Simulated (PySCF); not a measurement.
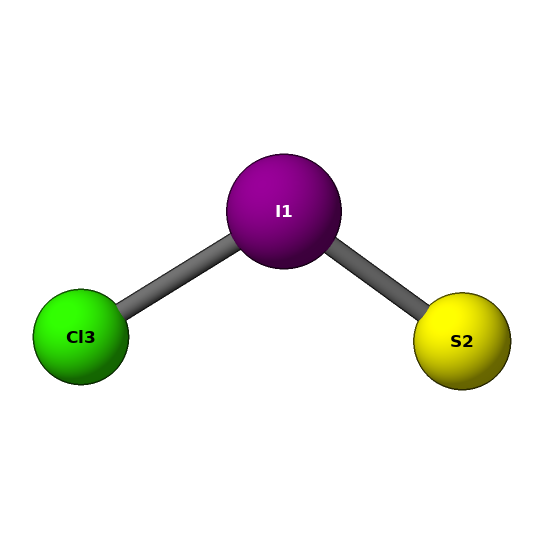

The questions are on atomic polar tensor charges. The geometry was computed by an optimisation with PBE0/def2-TZVP with core potentials. Level of theory: RKS-based PBE0, I def2-TZVP with ECP28, S def2-TZVP, Cl def2-TZVP; scalar-relativistic core potentials; density fitting (PySCF 2.14.0).

List the atomic polar tensor charges.

```csv
atom,value (e)
I1,0.83
S2,−0.30
Cl3,−0.53
```

Time and hardware: the PySCF run behind this (3 atoms in its input) needed 51 s of wall time on 2 threads of Arm Neoverse V1. The host was shared with other jobs.
